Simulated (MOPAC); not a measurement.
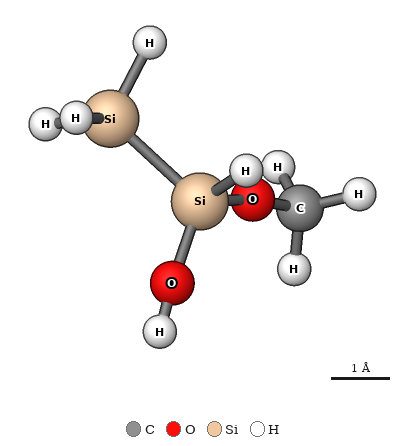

Fig. 1: The structure (ball-and-stick view, seen at a tilt). Bond lengths as drawn: C–H 1.11 to 1.12 Å, C–O 1.40 Å, H–O 0.90 Å, H–Si 1.46 to 1.51 Å, O–Si 1.56 to 1.58 Å and Si–Si 2.13 Å.

Run report: CH8O2Si2 (charge +1), single-point calculation

System: CH8O2Si2, charge +1, multiplicity 2.
Method: PM6-D3H4, unrestricted, dispersion D3H4 (MOPAC 23.2.5).

The geometry was optimised with PM6-D3H4.

Input (input.mop):
```
DISP 1SCF CHARGE=1 PM6-D3H4 AUX(PRECISION=6) T=10M THREADS=1


C     -1.616991 +1     1.557298 +1    -0.870027 +1
O     -0.529192 +1     0.788818 +1    -0.423780 +1
Si     0.705627 +1    -0.126318 +1    -0.128918 +1
O      1.291963 +1    -0.951311 +1    -1.344387 +1
Si     0.471624 +1    -1.278373 +1     1.643007 +1
H     -2.445175 +1     1.376789 +1    -0.146010 +1
H     -1.275376 +1     2.618666 +1    -0.861926 +1
H     -1.868289 +1     1.202030 +1    -1.895470 +1
H      1.774740 +1     0.780105 +1     0.278483 +1
H      1.554931 +1    -1.374776 +1    -2.089025 +1
H     -0.537710 +1    -2.384347 +1     1.747588 +1
H      0.187496 +1    -0.279773 +1     2.737453 +1
H      1.835853 +1    -1.860738 +1     1.918478 +1
```

Hardware: 1 thread of Arm Neoverse N1, 24 GiB of memory available, shared host.

Launch command:
```bash
mopac input.mop
```

What the program printed:
```
MOPAC v23.2.5
PM6-D3H4 CALCULATION RESULTS

 *  PM6-D3H4   - CORRECT DISPERSION AND HYDROGEN BOND TERMS USING THE D3H4 METHOD
 *
 *
 *
 *                 CHARGE ON SYSTEM = +1
 *
 *
 *
 *  1SCF       - DO 1 SCF AND THEN STOP
 *  THREADS=1  - MULTI-THREADING NOT USED
 *  AUX        - OUTPUT AUXILIARY INFORMATION
 *  DISP       - PRINT DISPERSION AND HYDROGEN BOND ENERGIES
DISP 1SCF CHARGE=1 PM6-D3H4 AUX(PRECISION=6) T=10M THREADS=1

   ATOM   CHEMICAL          X               Y               Z
  NUMBER   SYMBOL      (ANGSTROMS)     (ANGSTROMS)     (ANGSTROMS)

     1       C         -1.61699100  *   1.55729800  *  -0.87002700  *
     2       O         -0.52919200  *   0.78881800  *  -0.42378000  *
     3      Si          0.70562700  *  -0.12631800  *  -0.12891800  *
     4       O          1.29196300  *  -0.95131100  *  -1.34438700  *
     5      Si          0.47162400  *  -1.27837300  *   1.64300700  *
     6       H         -2.44517500  *   1.37678900  *  -0.14601000  *
     7       H         -1.27537600  *   2.61866600  *  -0.86192600  *
     8       H         -1.86828900  *   1.20203000  *  -1.89547000  *
     9       H          1.77474000  *   0.78010500  *   0.27848300  *
    10       H          1.55493100  *  -1.37477600  *  -2.08902500  *
    11       H         -0.53771000  *  -2.38434700  *   1.74758800  *
    12       H          0.18749600  *  -0.27977300  *   2.73745300  *
    13       H          1.83585300  *  -1.86073800  *   1.91847800  *

          CARTESIAN COORDINATES

    NO.       ATOM           X           Y           Z

     1         C         -1.6170      1.5573     -0.8700
     2         O         -0.5292      0.7888     -0.4238
     3        Si          0.7056     -0.1263     -0.1289
     4         O          1.2920     -0.9513     -1.3444
     5        Si          0.4716     -1.2784      1.6430
     6         H         -2.4452      1.3768     -0.1460
     7         H         -1.2754      2.6187     -0.8619
     8         H         -1.8683      1.2020     -1.8955
     9         H          1.7747      0.7801      0.2785
    10         H          1.5549     -1.3748     -2.0890
    11         H         -0.5377     -2.3843      1.7476
    12         H          0.1875     -0.2798      2.7375
    13         H          1.8359     -1.8607      1.9185

           Empirical Formula: C H8 O2 Si2  =    13 atoms

      MOLECULAR POINT GROUP   :   C1

          UHF CALCULATION, NO. OF ALPHA ELECTRONS =   16
                           NO. OF BETA  ELECTRONS =   15

 -------------------------------------------------------------------------------
 DISP 1SCF CHARGE=1 PM6-D3H4 AUX(PRECISION=6) T=10M THREADS=1

     1SCF WAS SPECIFIED, SO BFGS WAS NOT USED
     SCF FIELD WAS ACHIEVED

                              PM6-D3H4 CALCULATION

          FINAL HEAT OF FORMATION =         41.47250 KCAL/MOL =     173.52092 KJ/MOL

          TOTAL ENERGY            =     -22015.74521 KCAL/MOL = ELECTRONIC ENERGY + CORE-CORE REPULSION
          ENERGY OF ATOMS         =      22053.71221 KCAL/MOL
                              SUM =         37.96699 KCAL/MOL
          DISPERSION ENERGY       =         -0.88290 KCAL/MOL
          H - H CORRECTION ENERGY =          4.38840 KCAL/MOL
                              SUM =         41.47250 KCAL/MOL = FINAL HEAT OF FORMATION

          TOTAL ENERGY            =       -954.69307 EV
          ELECTRONIC ENERGY       =      -3108.02529 EV
          CORE-CORE REPULSION     =       2153.33222 EV
          COSMO AREA              =        149.59 SQUARE ANGSTROMS
          COSMO VOLUME            =        142.10 CUBIC ANGSTROMS

          IONIZATION POTENTIAL    =         13.730036 EV
          ALPHA SOMO LUMO (EV)    =        -13.730 -5.305
          BETA  SOMO LUMO (EV)    =        -15.445 -7.928
          NO. OF ALPHA ELECTRONS  =         16
          NO. OF BETA  ELECTRONS  =         15
          MOLECULAR WEIGHT        =        108.2440         POINT GROUP:  C1

          MOLECULAR DIMENSIONS (Angstroms)

            Atom       Atom       Distance
            H    13    H     8     6.13575
            H    12    H    10     4.86964
            H     9    H    11     3.90659

          SCF CALCULATIONS        =          1

          WALL-CLOCK TIME         =      0.031 SECONDS
          COMPUTATION TIME        =      0.027 SECONDS

   ATOM   CHEMICAL          X               Y               Z
  NUMBER   SYMBOL      (ANGSTROMS)     (ANGSTROMS)     (ANGSTROMS)

     1       C         -1.61699100  *   1.55729800  *  -0.87002700  *
     2       O         -0.52919200  *   0.78881800  *  -0.42378000  *
     3      Si          0.70562700  *  -0.12631800  *  -0.12891800  *
     4       O          1.29196300  *  -0.95131100  *  -1.34438700  *
     5      Si          0.47162400  *  -1.27837300  *   1.64300700  *
     6       H         -2.44517500  *   1.37678900  *  -0.14601000  *
     7       H         -1.27537600  *   2.61866600  *  -0.86192600  *
     8       H         -1.86828900  *   1.20203000  *  -1.89547000  *
     9       H          1.77474000  *   0.78010500  *   0.27848300  *
    10       H          1.55493100  *  -1.37477600  *  -2.08902500  *
    11       H         -0.53771000  *  -2.38434700  *   1.74758800  *
    12       H          0.18749600  *  -0.27977300  *   2.73745300  *
    13       H          1.83585300  *  -1.86073800  *   1.91847800  *

                             CARTESIAN COORDINATES

   1    C       -1.616991000     1.557298000    -0.870027000
   2    O       -0.529192000     0.788818000    -0.423780000
   3   Si        0.705627000    -0.126318000    -0.128918000
   4    O        1.291963000    -0.951311000    -1.344387000
   5   Si        0.471624000    -1.278373000     1.643007000
   6    H       -2.445175000     1.376789000    -0.146010000
   7    H       -1.275376000     2.618666000    -0.861926000
   8    H       -1.868289000     1.202030000    -1.895470000
   9    H        1.774740000     0.780105000     0.278483000
  10    H        1.554931000    -1.374776000    -2.089025000
  11    H       -0.537710000    -2.384347000     1.747588000
  12    H        0.187496000    -0.279773000     2.737453000
  13    H        1.835853000    -1.860738000     1.918478000

           Empirical Formula: C H8 O2 Si2  =    13 atoms

      MOLECULAR POINT GROUP   :   C1

          ALPHA EIGENVALUES
 -35.26658 -34.65236 -29.66896 -25.91943 -23.61718 -22.04720 -20.82060 -20.68228
 -19.15071 -18.77576 -18.04069 -16.42482 -16.33000 -15.84969 -15.63644 -13.73004
  -5.30490  -4.75229  -4.13984  -3.35896  -3.27181  -3.06800  -2.89036  -2.69639
  -2.30750  -2.18634  -2.03838  -1.85815  -0.81059  -0.75397  -0.09621   0.20508
   0.25488   1.10927   1.36522   1.39486   1.78391   2.04639

           BETA EIGENVALUES
 -35.16898 -34.52537 -29.59700 -25.72538 -23.27300 -21.93584 -20.69132 -20.59073
 -18.83949 -18.70876 -17.08003 -16.35237 -16.19844 -15.45969 -15.44543  -7.92836
  -5.20770  -4.59700  -4.04662  -3.29710  -3.19313  -3.02174  -2.80926  -2.65067
  -2.33209  -2.13536  -1.98261  -1.83582  -0.66218  -0.46894   0.26107   0.30359
   0.62622   1.16690   1.36573   1.40048   1.80835   2.07698

              NET ATOMIC CHARGES AND DIPOLE CONTRIBUTIONS

  ATOM NO.   TYPE          CHARGE      No. of ELECS.   s-Pop       p-Pop       d-Pop
    1          C          -0.114859        4.1149     1.11754     2.99732
    2          O          -0.417155        6.4172     1.61777     4.79939
    3         Si           0.569368        3.4306     1.04309     1.19102     1.19652
    4          O          -0.481824        6.4818     1.56149     4.92033
    5         Si           0.517551        3.4824     1.21093     1.82245     0.44907
    6          H           0.163186        0.8368     0.83681
    7          H           0.171428        0.8286     0.82857
    8          H           0.164903        0.8351     0.83510
    9          H           0.105471        0.8945     0.89453
   10          H           0.375746        0.6243     0.62425
   11          H          -0.014088        1.0141     1.01409
   12          H          -0.020443        1.0204     1.02044
   13          H          -0.019286        1.0193     1.01929
 DIPOLE           X         Y         Z       TOTAL
 POINT-CHG.     0.059    -0.266     1.409     1.435
 HYBRID        -0.195    -0.533    -1.164     1.295
 SUM           -0.136    -0.800     0.246     0.847

          ATOMIC ORBITAL ELECTRON POPULATIONS

     Atom    s        px        py        pz      x^2-y^2     xz        z^2       yz        xy
    1  C   1.11754   0.86873   1.01680   1.11179
    2  O   1.61777   1.49606   1.60099   1.70234
    3 Si   1.04309   0.40585   0.40709   0.37807   0.22178   0.22681   0.19316   0.26035   0.29442
    4  O   1.56149   1.73416   1.67889   1.50728
    5 Si   1.21093   0.69487   0.63903   0.48854   0.07219   0.01639   0.08725   0.12244   0.15080
    6  H   0.83681
    7  H   0.82857
    8  H   0.83510
    9  H   0.89453
   10  H   0.62425
   11  H   1.01409
   12  H   1.02044
   13  H   1.01929

                    (SZ)    =    0.500000
                    (S**2)  =    0.759165

          ATOMIC ORBITAL SPIN POPULATIONS

    Atom   Total    s     px     py     pz   x^2-y^2  xz     z^2    yz     xy
         Atomic
    1  C -0.0011 -0.000 -0.003  0.002  0.000
    2  O  0.0356  0.004  0.007  0.023  0.002
    3 Si  0.2945 -0.004  0.031  0.077  0.020  0.012  0.022  0.033  0.104  0.000
    4  O  0.0280  0.004  0.012  0.007  0.006
    5 Si  0.2571  0.004 -0.018  0.029  0.174 -0.000  0.000  0.039  0.028 -0.001
    6  H -0.0002 -0.000
    7  H  0.0021  0.002
    8  H -0.0002 -0.000
    9  H  0.2503  0.250
   10  H -0.0007 -0.001
   11  H  0.0727  0.073
   12  H  0.0298  0.030
   13  H  0.0321  0.032

 *                    *
 * JOB ENDED NORMALLY *
 *                    *

 TOTAL JOB TIME:             0.04 SECONDS

 == MOPAC DONE ==
```

Key numbers:

```csv
quantity,value
outcome,converged
total energy,−35.084323 hartree
dispersion energy,−0.001407 hartree
heat of formation,41.47 kcal/mol
basis functions,38
⟨S²⟩,0.759
peak memory,0.075 GiB
```

MOPAC's energies along a path are heats of formation.
